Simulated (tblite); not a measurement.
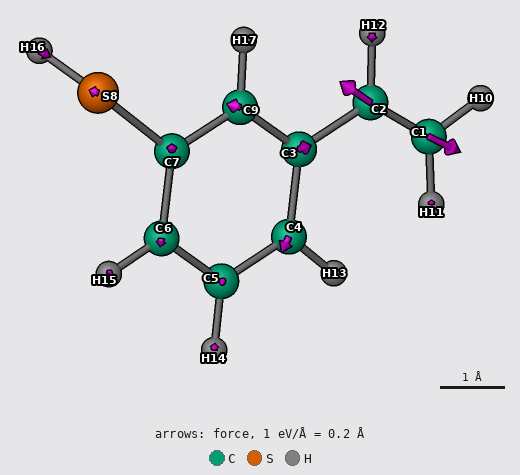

Starting geometry of C8H8S (charge +1, multiplicity 2) with the computed forces as purple arrows. The picture is a ball-and-stick view, seen at a tilt.

Computed with GFN2-xTB geometry optimisation, gas phase in tblite 0.8.0. 

Is this structure relaxed? If not, where do the atoms go?

Answer. It isn't relaxed: the largest force vector, on C2, is 3.72 eV/Å. The final displacements have little in common with the starting forces (cosine between the two patterns 0.15). The atom that moves furthest after the best rigid fit is H16 (1.21 Å). By element the largest moves are H 1.21 Å, S 0.46 Å, C 0.21 Å. Near-neighbour distances that change, for instance: S8–H16 1.406 → 1.344 Å, C1–C2 1.293 → 1.342 Å, C7–S8 1.785 → 1.741 Å, C2–H12 1.110 → 1.082 Å. Bond angles that change, for instance: C7–S8–H16 108.9° → 97.3°, S8–C7–C9 118.4° → 123.2°, C6–C7–S8 120.4° → 116.5°. Among other motions, torsion angles change about C7–S8 by about 80°. The energy falls by 0.640 eV in 76 geometry steps.

Time and hardware: the GFN2-xTB geometry optimisation behind this (17 atoms in its input) took 0.62 s of wall time on one thread of Arm Neoverse V1, with a peak memory of 0.18 GiB. The host was shared with other jobs.
